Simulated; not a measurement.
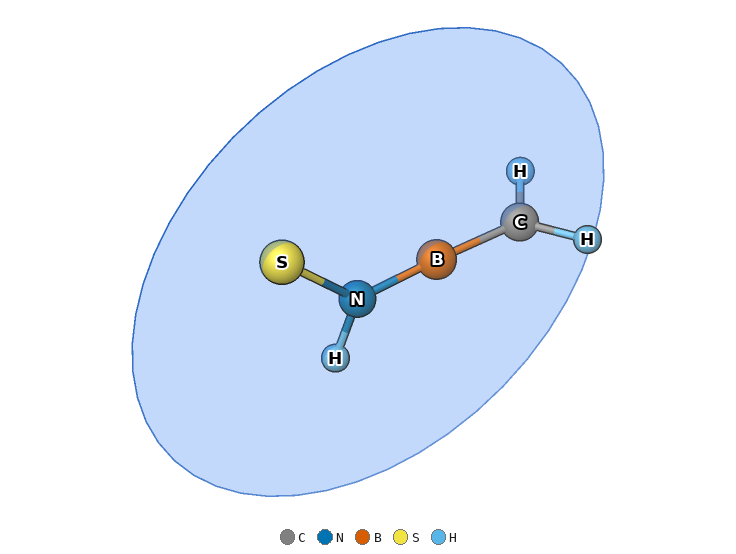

All proper rotation axes (lines) and mirror planes (discs) of the structure are drawn in. Distant atoms are faded towards the background colour. The species has charge −1 and is a spin singlet. Computed geometry: PBE0-D4/def2-TZVPD optimisation. No frequency run is at hand to confirm it as a minimum.

> Name the symmetry elements and the point group.

It has 1 mirror plane. Point group Cs. The group has 2 operations. The geometry is achiral, and symmetry allows a dipole moment.

Time and hardware: a run of the PBE0-D4/def2-TZVPD calculation behind this (7 atoms in its input) took 38 s on 2 threads of Arm Neoverse V2. The host was shared, and the program was a development build.
